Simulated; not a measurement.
# C₂H₆N₂O (SMILES CN=C(N)O): what the fields show

```xyz
11

C    -1.3772   -0.0919    0.6811
N    -0.3571   -0.9174    0.0628
C     0.6411   -0.3267   -0.4661
N     0.9248    1.0226   -0.5181
O     1.6374   -1.0523   -1.0399
H    -2.1750   -0.7333    1.0666
H    -0.9880    0.4993    1.5256
H    -1.8476    0.6146   -0.0267
H     1.6081    1.2956   -1.2120
H     0.1304    1.6429   -0.4504
H     1.3758   -1.9795   -0.8988
```

The calculation used RKS B3LYP-D4/6-31G* in the program.

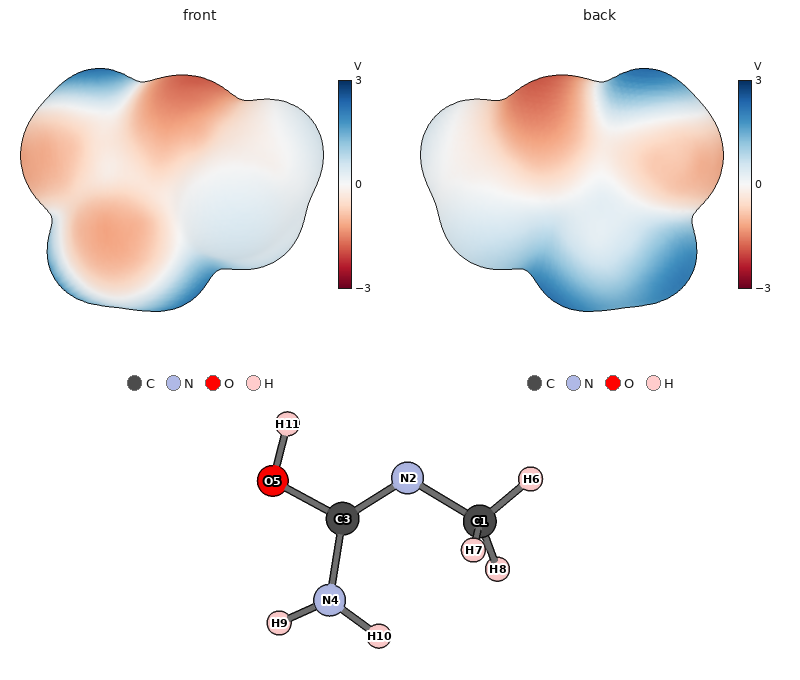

Figure 1. The electrostatic potential painted on the density surface at 0.002 e/bohr³, seen from the front and from behind; red is negative and blue positive. The bare structure is drawn below in the same view.

Which sites attract a positive test charge, and which a negative one?

Answer. A positive charge is drawn to the negative regions and a negative charge to the positive ones. The most negative region (about −1.8 V) lies over N2, the most positive (about +2.2 V) over H10 and H11. N2 is a likely acceptor of a hydrogen bond.

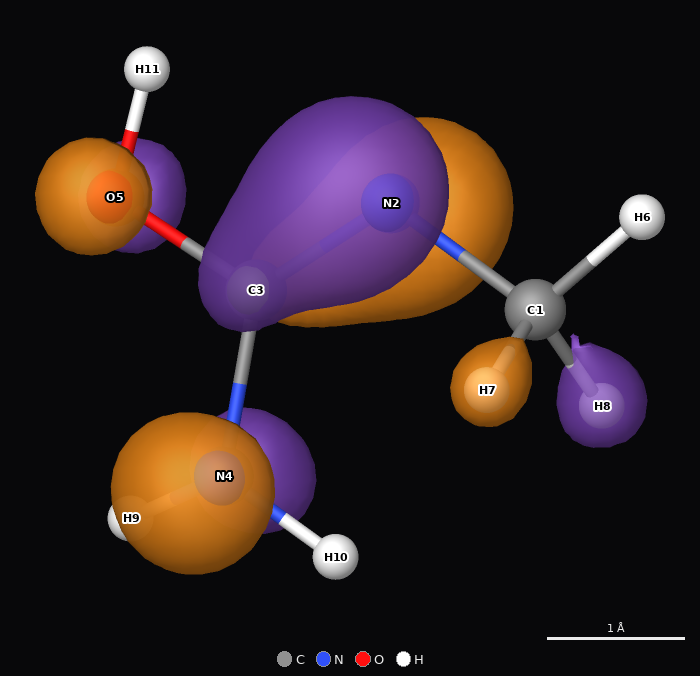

Figure 2. The HOMO at ±0.2 Å⁻³ᐟ² (orange and purple are the two phases), seen at a tilt.

Describe this orbital and give its energy.

Answer. It lies mainly on N2 (about 45 %), N4 (about 15 %), C3 (about 15 %), O5 (about 10 %) and C1 (about 5 %). Its energy is −6.17 eV.

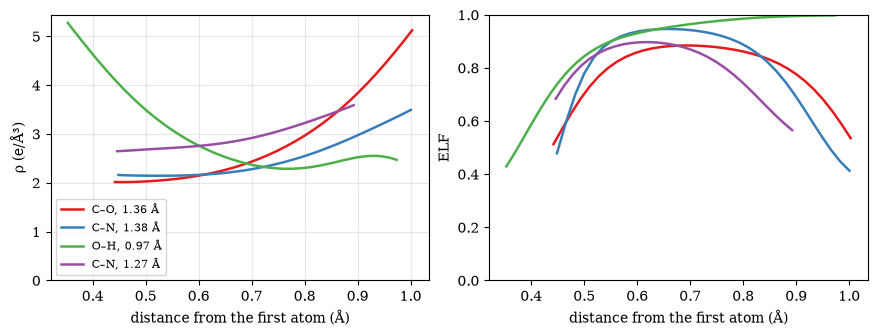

Figure 3. Electron density and electron localisation function along straight lines between neighbouring atoms. The curves leave out the atomic cores.

What can be read from the curves?

Answer. C–O (1.36 Å): the density is about 2.4 e/Å³ at the midpoint, with its minimum of 2 e/Å³ about 0.5 Å from C; the ELF peaks at about 0.90 between the atoms (a shared but strongly polarised pair).
C–N (1.38 Å): ρ at the midpoint is about 2.3 e/Å³; the ELF peaks at about 0.95 between the atoms; localised, covalent bonding.
O–H (0.97 Å): the density is about 3.6 e/Å³ at the midpoint; the ELF climbs to about 1 towards the hydrogen, as it does in any bond to H (a covalent bond by its length).
C–N (1.27 Å): the density is about 2.8 e/Å³ at the midpoint; the ELF peaks at about 0.90 between the atoms (localised, covalent bonding).

The B3LYP-D4/6-31G* relaxation behind this (11 atoms in its input) took 34 s of wall time on one thread of Arm Neoverse V1. Launch command: `dft run input.yaml --threads 1 --pin off --max-ram 2048MiB --backend cpu --events-out ev --progress --plain --runs-dir out`. The host was shared, so the time is rough. The program was a development build.
